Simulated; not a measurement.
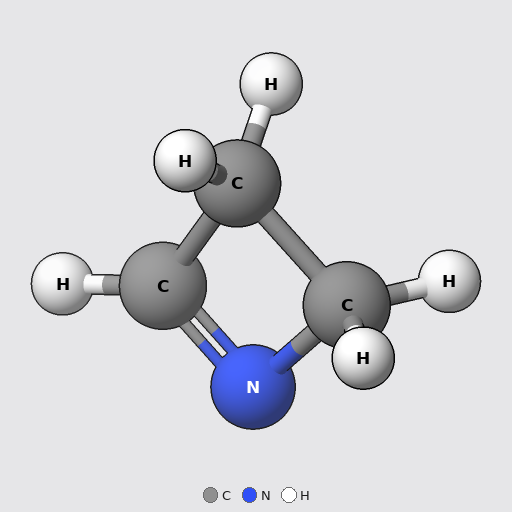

Computed geometry: PBE0-D4/def2-TZVP optimisation. No frequency run is at hand to confirm it as a minimum. Method: RKS PBE0-D4/def2-TZVP.

Estimate the dispersion correction.

Answer. −11.1 kJ/mol.

What is the dipole moment?

Answer. 2.37 D.

Run time: the PBE0-D4/def2-TZVP relaxation behind this (9 atoms in its input) needed 18 s on 2 threads of Arm Neoverse V1. The host was shared, and the program was a development build.
